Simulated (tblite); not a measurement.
C5H10ClSi: geometry relaxation (part 3 of 4)

C5H10ClSi, multiplicity 2; GFN2-xTB geometry optimisation, gas phase (tblite 0.8.0). It belongs to a series of runs on one base structure; here: H added to sp2 C.

Geometry of the input (Å):
```
C  -2.5114  0.0668  0.1842
C  -1.2207  0.2140  -0.5564
C  -0.2636  -0.8907  -0.0928
C  0.8495  -0.0198  -0.6487
C  2.1265  -0.4446  0.0658
Cl 3.4993  0.5063  -0.5128
Si -0.0059  1.4516  0.0876
H  -3.3198  0.3348  -0.5581
H  -2.6551  -1.0182  0.3838
H  -1.2884  0.2395  -1.6374
H  -0.3177  -1.8345  -0.6520
H  -0.2796  -0.9857  1.0142
H  0.9386  0.0508  -1.7126
H  2.3000  -1.5105  -0.2003
H  2.0452  -0.3993  1.1667
H  0.0906  1.5764  1.5536
H  0.0055  2.6752  -0.6864
```

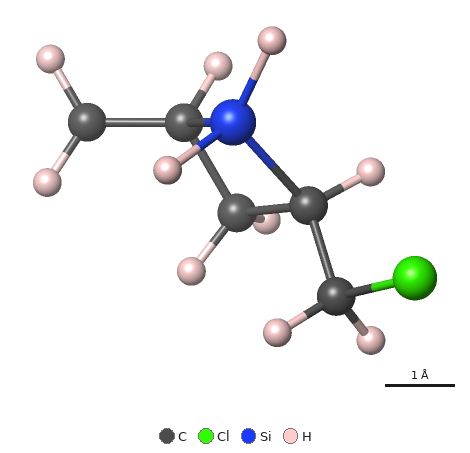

The geometry at step 52 of the log (ball-and-stick view, seen at a tilt).

## Trajectory as extended XYZ, continued
```
17
Properties=species:S:1:pos:R:3:forces:R:3 step=41 energy=-598.14786
C    -2.5968   -0.0803    0.1123    0.0470   0.0560  -0.0780
C    -1.3816    0.0593   -0.6197    0.0050  -0.0110  -0.0230
C    -0.2577   -0.9728   -0.4240   -0.0420   0.0170   0.0230
C     0.9744   -0.0649   -0.5951    0.0160   0.0060  -0.0130
C     2.2030   -0.4766    0.1848    0.0080  -0.0140   0.0290
Cl    3.5485    0.6604   -0.1250   -0.0750   0.0040   0.0240
Si   -0.0362    1.4699   -0.0701   -0.0440   0.0250  -0.0260
H    -3.4855    0.4207   -0.2231   -0.0150   0.0000   0.0290
H    -2.5990   -0.4701    1.1109    0.0240  -0.0790   0.0450
H    -1.5736    0.2417   -1.6798    0.0380  -0.0510   0.0380
H    -0.3118   -1.8149   -1.1161    0.0240   0.0350  -0.0030
H    -0.2903   -1.3636    0.5921   -0.0370  -0.0510   0.0330
H     1.2405   -0.0205   -1.6522    0.0270   0.0200  -0.0690
H     2.5694   -1.4649   -0.0993   -0.0430  -0.0140  -0.0490
H     2.0222   -0.4566    1.2586   -0.0100  -0.0020   0.0480
H    -0.1233    1.6430    1.3765    0.0660   0.0550  -0.0180
H     0.0907    2.7022   -0.8324    0.0120   0.0050   0.0120
17
Properties=species:S:1:pos:R:3:forces:R:3 step=43 energy=-598.15085
C    -2.5860   -0.0736    0.1201   -0.0470  -0.0310   0.0370
C    -1.3801    0.0599   -0.6241   -0.0100   0.0060  -0.0110
C    -0.2596   -0.9706   -0.4284    0.0400   0.0010   0.0270
C     0.9739   -0.0649   -0.6008    0.0270   0.0360  -0.0030
C     2.1960   -0.4792    0.1895    0.0380   0.0330   0.0060
Cl    3.5427    0.6645   -0.1072   -0.1040  -0.0290   0.0410
Si   -0.0401    1.4726   -0.0815    0.0320  -0.0010  -0.0160
H    -3.4787    0.4204   -0.2113   -0.0500   0.0210   0.0310
H    -2.5848   -0.4797    1.1145    0.0270  -0.0310  -0.0180
H    -1.5860    0.2310   -1.6810    0.0520  -0.0100  -0.0350
H    -0.3099   -1.8119   -1.1203    0.0020   0.0020  -0.0070
H    -0.2930   -1.3582    0.5892   -0.0270  -0.0630   0.0150
H     1.2440   -0.0197   -1.6591    0.0240  -0.0070   0.0060
H     2.5681   -1.4648   -0.0972   -0.0470  -0.0070  -0.0460
H     2.0084   -0.4655    1.2638   -0.0120   0.0110  -0.0120
H    -0.1145    1.6424    1.3660    0.0480   0.0570  -0.0090
H     0.0925    2.7093   -0.8338    0.0080   0.0110  -0.0080
17
Properties=species:S:1:pos:R:3:forces:R:3 step=44 energy=-598.15232
C    -2.5818   -0.0712    0.1235   -0.0720  -0.0610   0.0730
C    -1.3795    0.0610   -0.6263   -0.0140   0.0040   0.0110
C    -0.2596   -0.9686   -0.4291    0.0580  -0.0100   0.0180
C     0.9747   -0.0636   -0.6043    0.0100   0.0250   0.0080
C     2.1934   -0.4799    0.1913    0.0030   0.0260  -0.0090
Cl    3.5371    0.6653   -0.0966   -0.0640  -0.0100   0.0370
Si   -0.0415    1.4746   -0.0877    0.0640  -0.0090  -0.0030
H    -3.4771    0.4209   -0.2036   -0.0460   0.0200   0.0370
H    -2.5763   -0.4880    1.1145    0.0190  -0.0040  -0.0480
H    -1.5894    0.2263   -1.6823    0.0490   0.0090  -0.0630
H    -0.3093   -1.8104   -1.1202   -0.0020  -0.0060  -0.0070
H    -0.2943   -1.3556    0.5894   -0.0150  -0.0520  -0.0040
H     1.2464   -0.0203   -1.6633    0.0190  -0.0160   0.0440
H     2.5653   -1.4654   -0.0980   -0.0440   0.0090  -0.0330
H     1.9999   -0.4691    1.2653   -0.0100   0.0060  -0.0310
H    -0.1082    1.6425    1.3607    0.0390   0.0580  -0.0120
H     0.0934    2.7138   -0.8349    0.0060   0.0130  -0.0170
17
Properties=species:S:1:pos:R:3:forces:R:3 step=46 energy=-598.15545
C    -2.5759   -0.0713    0.1335   -0.0430  -0.0560   0.0400
C    -1.3806    0.0616   -0.6312   -0.0220  -0.0050   0.0440
C    -0.2571   -0.9657   -0.4340   -0.0080  -0.0240  -0.0110
C     0.9769   -0.0602   -0.6116   -0.0330  -0.0370   0.0220
C     2.1865   -0.4807    0.1962   -0.0690  -0.0120  -0.0200
Cl    3.5214    0.6696   -0.0642    0.0520   0.0560   0.0160
Si   -0.0424    1.4788   -0.1043    0.0820  -0.0010   0.0250
H    -3.4776    0.4230   -0.1771    0.0060  -0.0060   0.0440
H    -2.5536   -0.4978    1.1214    0.0020   0.0250  -0.0820
H    -1.5936    0.2176   -1.6888    0.0170   0.0220  -0.0260
H    -0.3099   -1.8060   -1.1271    0.0120  -0.0080  -0.0060
H    -0.2952   -1.3582    0.5834    0.0150  -0.0170  -0.0330
H     1.2556   -0.0237   -1.6694    0.0130  -0.0200   0.0650
H     2.5597   -1.4653   -0.0988   -0.0370   0.0400  -0.0100
H     1.9778   -0.4782    1.2674   -0.0140  -0.0100  -0.0330
H    -0.0958    1.6447    1.3452    0.0250   0.0620  -0.0100
H     0.0969    2.7239   -0.8421    0.0020  -0.0070  -0.0250
17
Properties=species:S:1:pos:R:3:forces:R:3 step=48 energy=-598.15817
C    -2.5748   -0.0765    0.1415    0.0270   0.0030  -0.0550
C    -1.3845    0.0588   -0.6333   -0.0060  -0.0040   0.0170
C    -0.2561   -0.9670   -0.4411   -0.0850  -0.0150  -0.0230
C     0.9764   -0.0600   -0.6142   -0.0430  -0.0530   0.0120
C     2.1783   -0.4812    0.2006   -0.0220  -0.0010  -0.0030
Cl    3.5100    0.6781   -0.0357    0.0630   0.0510   0.0060
Si   -0.0386    1.4820   -0.1170    0.0220   0.0170   0.0300
H    -3.4801    0.4244   -0.1503    0.0440  -0.0180   0.0210
H    -2.5363   -0.4954    1.1307   -0.0010  -0.0060  -0.0370
H    -1.5939    0.2121   -1.6946   -0.0240   0.0200   0.0690
H    -0.3099   -1.8014   -1.1407    0.0200  -0.0150  -0.0150
H    -0.2949   -1.3704    0.5718    0.0230   0.0030  -0.0200
H     1.2654   -0.0270   -1.6678    0.0050  -0.0170   0.0080
H     2.5556   -1.4620   -0.0994   -0.0130   0.0280  -0.0100
H     1.9617   -0.4871    1.2689   -0.0300  -0.0170   0.0080
H    -0.0863    1.6544    1.3307    0.0190   0.0620   0.0190
H     0.1012    2.7303   -0.8517    0.0020  -0.0370  -0.0280
17
Properties=species:S:1:pos:R:3:forces:R:3 step=49 energy=-598.15935
C    -2.5735   -0.0781    0.1458    0.0550   0.0140  -0.0700
C    -1.3864    0.0569   -0.6340   -0.0020  -0.0030   0.0000
C    -0.2575   -0.9691   -0.4462   -0.0700  -0.0120  -0.0190
C     0.9750   -0.0618   -0.6148   -0.0240  -0.0280   0.0000
C     2.1739   -0.4812    0.2032    0.0180   0.0180   0.0130
Cl    3.5061    0.6845   -0.0221    0.0190   0.0150   0.0080
Si   -0.0355    1.4829   -0.1218   -0.0180   0.0160   0.0250
H    -3.4798    0.4248   -0.1382    0.0380  -0.0100   0.0050
H    -2.5278   -0.4910    1.1366   -0.0010  -0.0220  -0.0170
H    -1.5968    0.2090   -1.6960   -0.0350   0.0280   0.0920
H    -0.3086   -1.7997   -1.1504    0.0090  -0.0160  -0.0170
H    -0.2953   -1.3786    0.5640    0.0180   0.0040  -0.0090
H     1.2709   -0.0285   -1.6660   -0.0060  -0.0190  -0.0150
H     2.5539   -1.4593   -0.0997    0.0080   0.0150  -0.0080
H     1.9538   -0.4917    1.2706   -0.0300  -0.0160   0.0140
H    -0.0828    1.6618    1.3246    0.0170   0.0580   0.0320
H     0.1035    2.7311   -0.8572    0.0040  -0.0430  -0.0330
17
Properties=species:S:1:pos:R:3:forces:R:3 step=51 energy=-598.16116
C    -2.5680   -0.0782    0.1517    0.0260  -0.0060  -0.0080
C    -1.3884    0.0542   -0.6353    0.0200   0.0000  -0.0070
C    -0.2619   -0.9730   -0.4551    0.0340  -0.0070  -0.0040
C     0.9720   -0.0654   -0.6157    0.0210   0.0290  -0.0140
C     2.1681   -0.4804    0.2082    0.0330   0.0230   0.0200
Cl    3.4999    0.6951   -0.0013   -0.0530  -0.0430   0.0150
Si   -0.0314    1.4845   -0.1271   -0.0520  -0.0080   0.0140
H    -3.4757    0.4253   -0.1222    0.0080   0.0130  -0.0160
H    -2.5133   -0.4864    1.1437   -0.0030  -0.0340   0.0010
H    -1.6069    0.2040   -1.6940   -0.0310   0.0590   0.0380
H    -0.3054   -1.7983   -1.1662   -0.0240  -0.0090  -0.0150
H    -0.2967   -1.3909    0.5513    0.0020  -0.0010   0.0040
H     1.2783   -0.0313   -1.6638   -0.0280  -0.0190  -0.0280
H     2.5517   -1.4548   -0.1005    0.0400   0.0070   0.0060
H     1.9395   -0.4993    1.2738   -0.0110  -0.0100   0.0060
H    -0.0759    1.6770    1.3177    0.0130   0.0460   0.0300
H     0.1071    2.7296   -0.8671    0.0070  -0.0390  -0.0430
17
Properties=species:S:1:pos:R:3:forces:R:3 step=52 energy=-598.16204
C    -2.5641   -0.0778    0.1540   -0.0170  -0.0210   0.0350
C    -1.3884    0.0533   -0.6358    0.0340   0.0030   0.0010
C    -0.2634   -0.9745   -0.4589    0.0790  -0.0020   0.0020
C     0.9710   -0.0663   -0.6165    0.0310   0.0390  -0.0130
C     2.1661   -0.4797    0.2105    0.0080   0.0050   0.0090
Cl    3.4959    0.6987    0.0082   -0.0570  -0.0440   0.0180
Si   -0.0311    1.4855   -0.1286   -0.0410  -0.0210   0.0100
H    -3.4725    0.4259   -0.1160   -0.0030   0.0210  -0.0200
H    -2.5064   -0.4870    1.1452   -0.0070  -0.0380   0.0130
H    -1.6130    0.2032   -1.6915   -0.0200   0.0720  -0.0150
H    -0.3045   -1.7981   -1.1723   -0.0330  -0.0020  -0.0120
H    -0.2971   -1.3951    0.5464   -0.0040  -0.0030   0.0050
H     1.2804   -0.0333   -1.6638   -0.0320  -0.0110  -0.0250
H     2.5512   -1.4528   -0.1008    0.0480   0.0100   0.0160
H     1.9320   -0.5028    1.2750    0.0020  -0.0070   0.0040
H    -0.0718    1.6849    1.3160    0.0090   0.0380   0.0160
H     0.1088    2.7279   -0.8728    0.0060  -0.0370  -0.0450
17
Properties=species:S:1:pos:R:3:forces:R:3 step=54 energy=-598.16466
C    -2.5507   -0.0781    0.1683   -0.0600  -0.0370   0.0800
C    -1.3875    0.0512   -0.6390    0.0040   0.0190   0.0340
C    -0.2628   -0.9790   -0.4757    0.0760   0.0150   0.0040
C     0.9710   -0.0673   -0.6237    0.0320   0.0110  -0.0040
C     2.1570   -0.4779    0.2200   -0.0620  -0.0510  -0.0130
Cl    3.4779    0.7102    0.0538   -0.0240  -0.0050   0.0180
Si   -0.0334    1.4869   -0.1390    0.0190  -0.0360   0.0010
H    -3.4623    0.4282   -0.0856   -0.0010   0.0190  -0.0190
H    -2.4754   -0.4860    1.1586   -0.0210  -0.0450   0.0260
H    -1.6354    0.2055   -1.6872    0.0180   0.0640  -0.0730
H    -0.3057   -1.7960   -1.1981   -0.0250   0.0340   0.0110
H    -0.2961   -1.4098    0.5259   -0.0070  -0.0010  -0.0130
H     1.2898   -0.0421   -1.6689   -0.0220   0.0270  -0.0010
H     2.5544   -1.4444   -0.0976    0.0460   0.0120   0.0380
H     1.8987   -0.5170    1.2793    0.0310  -0.0010  -0.0200
H    -0.0616    1.7073    1.3054   -0.0010   0.0170  -0.0360
H     0.1151    2.7204   -0.8980   -0.0060  -0.0430  -0.0350
17
Properties=species:S:1:pos:R:3:forces:R:3 step=56 energy=-598.16735
C    -2.5422   -0.0852    0.1826   -0.0200   0.0060   0.0220
C    -1.3877    0.0501   -0.6395   -0.0290   0.0290   0.0310
C    -0.2592   -0.9817   -0.4905   -0.0570   0.0390  -0.0060
C     0.9721   -0.0673   -0.6313   -0.0160  -0.0350   0.0020
C     2.1444   -0.4782    0.2286   -0.0180  -0.0510  -0.0310
Cl    3.4569    0.7196    0.1018    0.0230   0.0530   0.0160
Si   -0.0351    1.4876   -0.1504    0.0660  -0.0120  -0.0060
H    -3.4541    0.4312   -0.0518    0.0130   0.0030  -0.0180
H    -2.4483   -0.4918    1.1709   -0.0330  -0.0650   0.0530
H    -1.6491    0.2166   -1.6850    0.0370   0.0100  -0.0110
H    -0.3105   -1.7908   -1.2218    0.0080   0.0460   0.0180
H    -0.2923   -1.4243    0.5063   -0.0050   0.0070  -0.0250
H     1.2964   -0.0499   -1.6744    0.0150   0.0620   0.0040
H     2.5607   -1.4345   -0.0925    0.0310  -0.0340   0.0300
H     1.8679   -0.5332    1.2819    0.0160   0.0020   0.0000
H    -0.0481    1.7334    1.2912   -0.0090  -0.0010  -0.0580
H     0.1214    2.7104   -0.9275   -0.0200  -0.0560  -0.0220
17
Properties=species:S:1:pos:R:3:forces:R:3 step=57 energy=-598.16863
C    -2.5394   -0.0899    0.1902    0.0100   0.0340  -0.0030
C    -1.3890    0.0506   -0.6390   -0.0360   0.0250   0.0140
C    -0.2588   -0.9819   -0.4978   -0.1030   0.0420  -0.0070
C     0.9724   -0.0682   -0.6356   -0.0240  -0.0380   0.0030
C     2.1375   -0.4796    0.2324    0.0340  -0.0200  -0.0160
Cl    3.4474    0.7253    0.1267    0.0100   0.0490   0.0140
Si   -0.0337    1.4875   -0.1572    0.0600   0.0020  -0.0080
H    -3.4510    0.4329   -0.0341    0.0260  -0.0120  -0.0120
H    -2.4361   -0.4968    1.1780   -0.0400  -0.0610   0.0330
H    -1.6537    0.2229   -1.6846    0.0330  -0.0160   0.0480
H    -0.3130   -1.7869   -1.2327    0.0120   0.0370   0.0070
H    -0.2901   -1.4304    0.4964   -0.0090   0.0100  -0.0220
H     1.3003   -0.0522   -1.6775    0.0280   0.0640   0.0080
H     2.5644   -1.4301   -0.0893    0.0250  -0.0580   0.0200
H     1.8532   -0.5416    1.2834    0.0070   0.0020  -0.0090
H    -0.0414    1.7456    1.2815   -0.0100  -0.0060  -0.0440
H     0.1240    2.7049   -0.9425   -0.0220  -0.0530  -0.0250
17
Properties=species:S:1:pos:R:3:forces:R:3 step=59 energy=-598.17198
C    -2.5369   -0.1001    0.2024    0.0540   0.0690  -0.0290
C    -1.3929    0.0541   -0.6332    0.0100   0.0020  -0.0130
C    -0.2636   -0.9799   -0.5076   -0.0610   0.0080   0.0010
C     0.9708   -0.0720   -0.6398   -0.0100  -0.0070   0.0030
C     2.1270   -0.4846    0.2373    0.1150   0.0320   0.0090
Cl    3.4281    0.7371    0.1659   -0.0160   0.0280   0.0030
Si   -0.0263    1.4878   -0.1644    0.0200   0.0280  -0.0080
H    -3.4425    0.4369   -0.0095   -0.0130  -0.0190   0.0200
H    -2.4265   -0.5252    1.1831   -0.0550  -0.0340  -0.0160
H    -1.6571    0.2397   -1.6784    0.0000  -0.0380   0.1040
H    -0.3164   -1.7777   -1.2482   -0.0190   0.0040  -0.0370
H    -0.2898   -1.4398    0.4807   -0.0240   0.0060   0.0080
H     1.3041   -0.0508   -1.6799    0.0400   0.0390   0.0130
H     2.5733   -1.4252   -0.0846    0.0130  -0.0780  -0.0070
H     1.8336   -0.5584    1.2846   -0.0200  -0.0040  -0.0020
H    -0.0192    1.7828    1.2642   -0.0130  -0.0220   0.0050
H     0.1273    2.6873   -0.9741   -0.0200  -0.0130  -0.0520
17
Properties=species:S:1:pos:R:3:forces:R:3 step=61 energy=-598.17465
C    -2.5319   -0.1022    0.2122    0.0090   0.0450   0.0200
C    -1.3944    0.0573   -0.6278    0.0530  -0.0020   0.0180
C    -0.2697   -0.9784   -0.5155    0.0730  -0.0360   0.0130
C     0.9701   -0.0756   -0.6410    0.0440   0.0150   0.0150
C     2.1261   -0.4884    0.2406    0.0330   0.0090   0.0170
Cl    3.4137    0.7488    0.1925   -0.0220   0.0000  -0.0070
Si   -0.0191    1.4891   -0.1673    0.0010   0.0190  -0.0110
H    -3.4349    0.4399    0.0046   -0.0410  -0.0160   0.0480
H    -2.4257   -0.5518    1.1842   -0.0540   0.0070  -0.0670
H    -1.6647    0.2499   -1.6674   -0.0190  -0.0130   0.0250
H    -0.3187   -1.7714   -1.2613   -0.0520   0.0040  -0.0480
H    -0.2941   -1.4457    0.4688   -0.0240  -0.0090   0.0260
H     1.3089   -0.0465   -1.6797    0.0270   0.0090   0.0250
H     2.5817   -1.4265   -0.0816   -0.0030  -0.0080  -0.0030
H     1.8199   -0.5705    1.2848    0.0060  -0.0130  -0.0250
H    -0.0022    1.8133    1.2537   -0.0150  -0.0340   0.0210
H     0.1281    2.6707   -1.0014   -0.0150   0.0220  -0.0670
17
Properties=species:S:1:pos:R:3:forces:R:3 step=62 energy=-598.17590
C    -2.5291   -0.1007    0.2167   -0.0140   0.0260   0.0340
C    -1.3936    0.0584   -0.6253    0.0520   0.0090   0.0380
C    -0.2705   -0.9786   -0.5189    0.0980  -0.0390   0.0140
C     0.9712   -0.0768   -0.6410    0.0530   0.0100   0.0190
C     2.1279   -0.4897    0.2422   -0.0320  -0.0170   0.0090
Cl    3.4077    0.7540    0.2029   -0.0080  -0.0050  -0.0090
Si   -0.0163    1.4902   -0.1685    0.0020   0.0060  -0.0170
H    -3.4330    0.4404    0.0112   -0.0400  -0.0090   0.0440
H    -2.4270   -0.5605    1.1841   -0.0410   0.0110  -0.0630
H    -1.6689    0.2532   -1.6616   -0.0180  -0.0010  -0.0220
H    -0.3214   -1.7686   -1.2686   -0.0480   0.0170  -0.0310
H    -0.2968   -1.4488    0.4642   -0.0120  -0.0170   0.0190
H     1.3123   -0.0441   -1.6790    0.0210  -0.0020   0.0250
H     2.5858   -1.4282   -0.0800   -0.0090   0.0380   0.0030
H     1.8144   -0.5750    1.2841    0.0240  -0.0180  -0.0220
H     0.0024    1.8230    1.2504   -0.0130  -0.0350   0.0160
H     0.1277    2.6638   -1.0146   -0.0140   0.0240  -0.0590
```

Cost: the GFN2-xTB geometry optimisation behind this (17 atoms in its input) took 0.65 s of wall time on one thread of Arm Neoverse V1, with a peak memory of 0.17 GiB. The host was shared, so the time is rough.
